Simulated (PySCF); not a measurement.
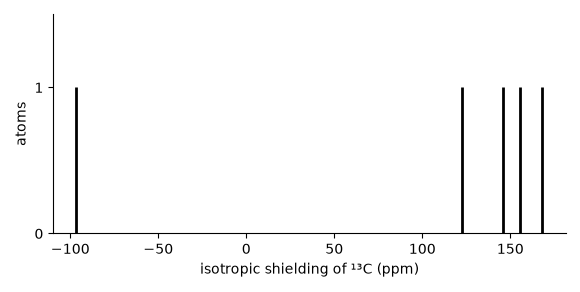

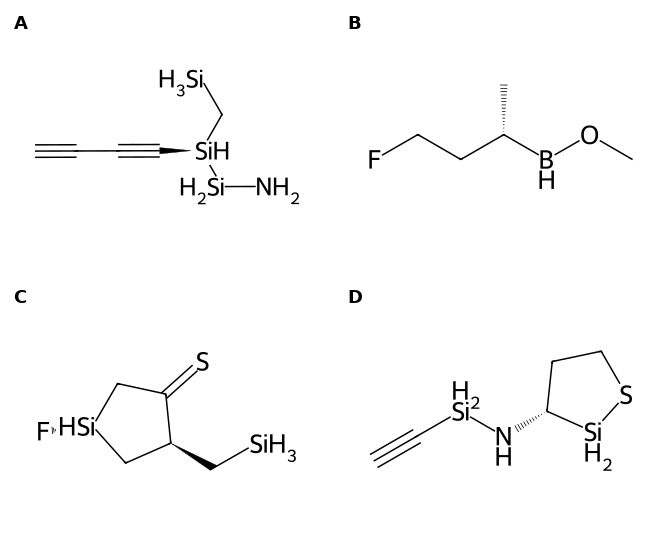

The sticks are computed shieldings of one of the molecules, for one fixed geometry (GFN2-xTB) with near-equal lines merged to their mean. Low shielding means a high chemical shift. Method: GIAO PBE0/pcSseg-1 NMR shielding, non-relativistic, gas phase (PySCF 2.14.0).

> Match the spectrum to a structure.

C, `F[Si@@H]1CC(=S)[C@@H](C[SiH3])C1`. Its 5 C atoms give lines at −96.5, 122.3, 146.0, 155.4, 168.2 ppm.

The geometry is semi-empirical. Around B, Si such bond lengths and angles can be off by a tenth of an ångström or more and by several degrees, and values that hang on the shape move with them.

Timing: 4 timed runs behind this (PBE0/pcSseg-1 NMR shielding; inputs of 20 atoms) needed 58 s to 2.3 min of wall time each, on one thread of Arm Neoverse N1. The hosts were shared, so the times are rough.
